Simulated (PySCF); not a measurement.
# Geometry relaxation, with input and output: LiF

System: LiF.
Method: SVWN5/def2-SVP, RKS (PySCF 2.14.0).

The geometry comes from this level: PBE0-D4/def2-TZVP symmetrised. Figures and captions count atoms from 1; the log counts them from 0 in places.

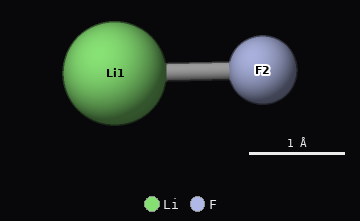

Figure 1. The starting structure (ball-and-stick view, seen at an oblique angle; atoms are numbered from 1 in the order of the input). Sticks mark near contacts.

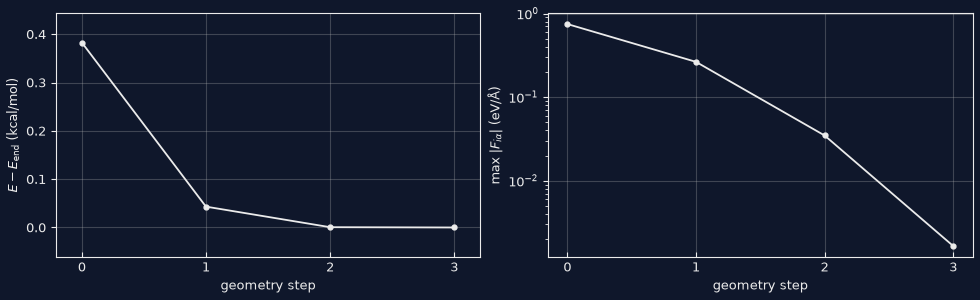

Figure 2. Progress of the relaxation, step by step (steps are counted from 0).

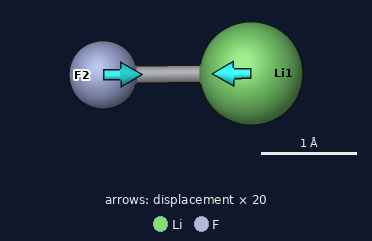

Figure 3. The starting structure with the displacements as teal arrows, magnified 20 times (ball-and-stick view, seen at a tilt). The two geometries are laid on each other by the best rigid fit. The largest moves after the best rigid fit, 0.021 Å, are those of Li1 and F2. By element the largest moves are Li 0.021 Å, F 0.021 Å. Among the contacts that change: Li1–F2 1.560 → 1.517 Å. The energy falls by 0.38 kcal/mol in 3 geometry steps. The largest force component goes from 0.75 to 0.0017 eV/Å. (Atoms are counted from 1 in the order of the input.)

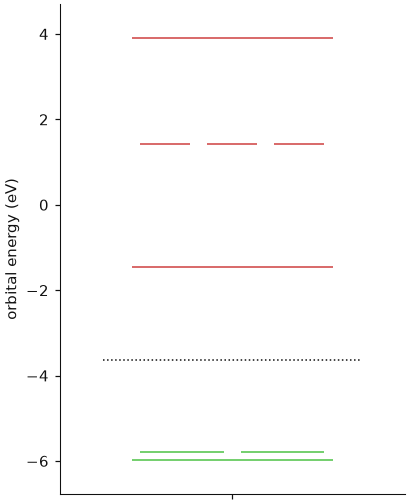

Figure 4. Orbital energies near the frontier; the dotted line parts filled from empty levels, and levels within 0.02 eV of each other stand side by side. Highest filled −5.79 eV, lowest empty −1.47 eV, 4.32 eV apart.

These pictures come from the run below.

### The input (job.py)
```python
# [Li][F]
import numpy
from pyscf import gto, dft, symm
from pyscf.hessian import thermo
from pyscf.geomopt.geometric_solver import kernel as optimise

mol = gto.M(
    atom='''
Li     0.000000     0.000000    -0.779835
F      0.000000     0.000000     0.779835
''',
    max_memory=1860,
    basis='def2-svp',
    spin=0,
    verbose=3,
    charge=0,
)

myscf = dft.RKS(mol)
myscf.xc = 'svwn'
myscf.grids.level = 4
myscf.conv_tol = 1e-10
converged, mol_eq = optimise(myscf, maxsteps=80)
print('converged:', converged)
print(mol_eq.tostring())

myscf.reset(mol_eq)
mol = mol_eq
myscf.kernel()
e_tot = myscf.e_tot
print('Final energy', e_tot)
hess = myscf.Hessian().kernel()
modes = thermo.harmonic_analysis(mol, hess)
print('frequencies (1/cm)', numpy.round(modes['freq_wavenumber'], 1))
symm.geom.TOLERANCE = 1e-3  # for the symmetry number
th = thermo.thermo(myscf, modes['freq_au'], 298.15, 101325)
thermo.dump_thermo(mol, th)
```

Command:
```bash
OMP_NUM_THREADS=1 python job.py
```

### Log
```
#|     Arguments passed to driver run_optimizer():      |#
customengine              <pyscf.geomopt.geometric_solver.PySCFEngine object>
maxiter                   80
----------------------------------------------------------
Custom engine selected.
Bonds will be generated from interatomic distances less than 1.20 times sum of covalent radii
6 internal coordinates being used (instead of 6 Cartesians)
Internal coordinate system (atoms numbered from 1):
Distance 1-2
Translation-X 1-2
Translation-Y 1-2
Translation-Z 1-2
Rotation-A 1-2
Rotation-B 1-2
Rotation-C 1-2
<class 'geometric.internal.Distance'> : 1
<class 'geometric.internal.TranslationX'> : 1
<class 'geometric.internal.TranslationY'> : 1
<class 'geometric.internal.TranslationZ'> : 1
<class 'geometric.internal.RotationA'> : 1
<class 'geometric.internal.RotationB'> : 1
<class 'geometric.internal.RotationC'> : 1
> ===== Optimization Info: ====
> Job type: Energy minimization
> Maximum number of optimization cycles: 80
> Initial / maximum trust radius (Angstrom): 0.100 / 0.300
> Convergence Criteria:
> Will converge when all 5 criteria are reached:
>  |Delta-E| < 1.00e-06
>  RMS-Grad  < 3.00e-04
>  Max-Grad  < 4.50e-04
>  RMS-Disp  < 1.20e-03
>  Max-Disp  < 1.80e-03
> === End Optimization Info ===

Geometry optimization cycle 1
Cartesian coordinates (Angstrom)
 Atom        New coordinates             dX        dY        dZ
  Li   0.000000   0.000000  -0.779835    0.000000  0.000000  0.000000
   F   0.000000   0.000000   0.779835    0.000000  0.000000  0.000000

WARN: Mole.unit (angstrom) is changed to Bohr

converged SCF energy = -106.553432345767
--------------- RKS_Scanner gradients ---------------
         x                y                z
0 Li    -0.0000000000    -0.0000000000    -0.0145625196
1 F    -0.0000000000     0.0000000000     0.0145426090
----------------------------------------------
cycle 1: E = -106.553432346  dE = -106.553  norm(grad) = 0.0205804
Step    0 : Gradient = 1.455e-02/1.456e-02 (rms/max) Energy = -106.5534323458
Hessian Eigenvalues: 5.00000e-02 5.00000e-02 5.00000e-02 ... 5.00000e-02 5.00000e-02 2.68451e-01

Geometry optimization cycle 2
Cartesian coordinates (Angstrom)
 Atom        New coordinates             dX        dY        dZ
  Li   0.000000   0.000000  -0.765281    0.000000  0.000000  0.014554
   F   0.000000  -0.000000   0.765703    0.000000 -0.000000 -0.014132
converged SCF energy = -106.553973563754
--------------- RKS_Scanner gradients ---------------
         x                y                z
0 Li     0.0000000000     0.0000000000    -0.0051370643
1 F    -0.0000000000    -0.0000000000     0.0051181270
----------------------------------------------
cycle 2: E = -106.553973564  dE = -0.000541218  norm(grad) = 0.00725153
Step    1 : Displace = 1.434e-02/1.434e-02 (rms/max) Trust = 1.000e-01 (=) Grad = 5.128e-03/5.137e-03 (rms/max) E (change) = -106.5539735638 (-5.412e-04) Quality = 1.372
Hessian Eigenvalues: 4.99985e-02 5.00000e-02 5.00000e-02 ... 5.00000e-02 5.00000e-02 1.73866e-01

Geometry optimization cycle 3
Cartesian coordinates (Angstrom)
 Atom        New coordinates             dX        dY        dZ
  Li  -0.000000   0.000000  -0.757168   -0.000000 -0.000000  0.008113
   F   0.000000   0.000000   0.758209    0.000000  0.000000 -0.007494
converged SCF energy = -106.554041378447
--------------- RKS_Scanner gradients ---------------
         x                y                z
0 Li    -0.0000000000    -0.0000000000     0.0006638353
1 F     0.0000000000     0.0000000000    -0.0006759398
----------------------------------------------
cycle 3: E = -106.554041378  dE = -6.78147e-05  norm(grad) = 0.000947403
Step    2 : Displace = 7.804e-03/7.804e-03 (rms/max) Trust = 1.414e-01 (+) Grad = 6.699e-04/6.759e-04 (rms/max) E (change) = -106.5540413784 (-6.781e-05) Quality = 0.897
Hessian Eigenvalues: 4.99935e-02 5.00000e-02 5.00000e-02 ... 5.00000e-02 5.00000e-02 1.96591e-01

Geometry optimization cycle 4
Cartesian coordinates (Angstrom)
 Atom        New coordinates             dX        dY        dZ
  Li   0.000000   0.000000  -0.757969    0.000000  0.000000 -0.000801
   F  -0.000000   0.000000   0.759211   -0.000000 -0.000000  0.001002
converged SCF energy = -106.554042371131
--------------- RKS_Scanner gradients ---------------
         x                y                z
0 Li     0.0000000000    -0.0000000000    -0.0000321612
1 F     0.0000000000     0.0000000000     0.0000191999
----------------------------------------------
cycle 4: E = -106.554042371  dE = -9.92684e-07  norm(grad) = 3.74564e-05
Step    3 : Displace = 9.014e-04/9.014e-04 (rms/max) Trust = 2.000e-01 (+) Grad = 2.649e-05/3.216e-05 (rms/max) E (change) = -106.5540423711 (-9.927e-07) Quality = 0.869
Hessian Eigenvalues: 4.99935e-02 5.00000e-02 5.00000e-02 ... 5.00000e-02 5.00000e-02 1.96591e-01
Converged! =D

converged: True
Li          0.00000000        0.00000000       -0.75796884
F          -0.00000000        0.00000000        0.75921067
converged SCF energy = -106.554042371131
Final energy -106.55404237113102
frequencies (1/cm) [1028.1]
temperature 298.1500 [K]
pressure 101325.00 [Pa]
Rotational constants [GHz] inf 43.19266 43.19266
Symmetry number 1
Zero-point energy (ZPE) 0.00234 [Eh]   6149.453 [J/mol]
                           tot       elec      trans        rot        vib
Entropy [J/mol/K]       199.326      0.000    149.350     49.626      0.349
Cv [J/mol/K]             22.240      0.000     12.472      8.314      1.454
Cp [J/mol/K]             30.554      0.000     20.786      8.314      1.454
Internal energy [J/mol]                      3718.434   2478.956   6236.198
Internal energy [Eh]   -106.54931  -106.55404
Enthalpy [J/mol]                             6197.391   2478.956   6236.198
Enthalpy [Eh]          -106.54836
Gibbs free energy [J/mol]                  -38331.374 -12317.036   6132.030
Gibbs free energy [Eh] -106.57100
```

### Trajectory as extended XYZ (Å, eV, eV/Å), 4 frames, from step=0 to step=3
```
2
Properties=species:S:1:pos:R:3:forces:R:3 step=0 energy=-2899.46660
Li    0.0000    0.0000   -0.7798    0.0000   0.0000   0.7488
F     0.0000    0.0000    0.7798    0.0000   0.0000  -0.7478
2
Properties=species:S:1:pos:R:3:forces:R:3 step=1 energy=-2899.48133
Li    0.0000    0.0000   -0.7653    0.0000   0.0000   0.2642
F     0.0000    0.0000    0.7657    0.0000   0.0000  -0.2632
2
Properties=species:S:1:pos:R:3:forces:R:3 step=2 energy=-2899.48318
Li    0.0000    0.0000   -0.7572    0.0000   0.0000  -0.0341
F     0.0000    0.0000    0.7582    0.0000   0.0000   0.0348
2
Properties=species:S:1:pos:R:3:forces:R:3 step=3 energy=-2899.48320
Li    0.0000    0.0000   -0.7580    0.0000   0.0000   0.0017
F     0.0000    0.0000    0.7592    0.0000   0.0000  -0.0010
```

### Results in brief

| quantity | value |
| --- | --- |
| outcome | converged |
| total energy | −106.554042 hartree |
| basis functions | 23 |
| HOMO | −5.79 eV |
| LUMO | −1.47 eV |
| zero-point energy | 0.002342 hartree |
| dipole moment | 5.13 D |
| wavenumbers, lowest and highest | 1028 cm⁻¹ |
| hardware | 1 thread of Arm Neoverse V2, 24 GiB of memory available, shared host |
| wall time | 3.9 s |
| peak memory | 0.26 GiB |
